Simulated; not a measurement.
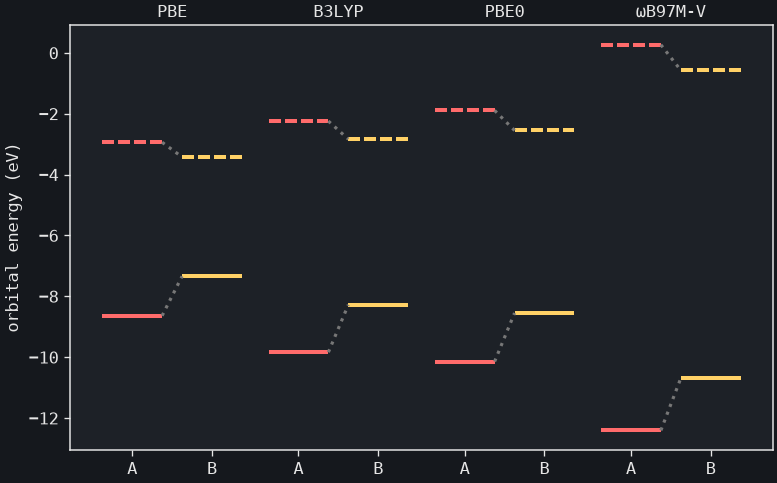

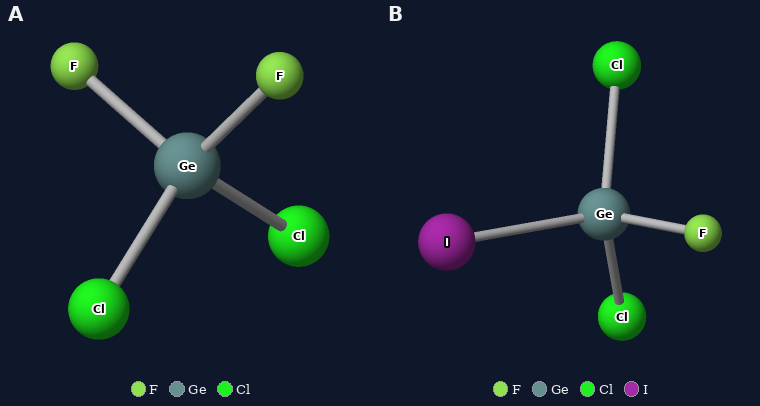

One change: A, GeCl₂F₂ (SMILES [F][Ge]([F])([Cl])[Cl]), becomes B, GeICl₂F (SMILES [F][Ge]([Cl])([Cl])[I]). F on Ge is replaced by I. HOMO (solid) and LUMO (dashed) computed in def2-TZVPP at PBE0-D4/def2-TZVP geometries, both minima by their frequencies, gas phase. Empty levels above zero depend strongly on the basis.

Q: What does the change do to HOMO and LUMO?

A: PBE: the HOMO rises by 1.30 eV, the LUMO falls by 0.48 eV, and the separation goes from 5.70 to 3.92 eV. B3LYP: the HOMO rises by 1.56 eV, the LUMO falls by 0.59 eV, and the separation goes from 7.60 to 5.44 eV. PBE0: the HOMO rises by 1.59 eV, the LUMO falls by 0.66 eV, and the separation goes from 8.25 to 6.00 eV. ωB97M-V: the HOMO rises by 1.72 eV, the LUMO falls by 0.84 eV, and the separation goes from 12.67 to 10.12 eV.

Q: Do the functionals agree on the effect?

A: They agree on the direction for both levels; the HOMO shift lies between 1.30 and 1.72 eV and the LUMO shift between −0.84 and −0.48 eV, while the separations themselves differ by up to 7.0 eV between functionals.

Note: core potentials past krypton; spin-orbit coupling is left out, and with I it can shift these values.
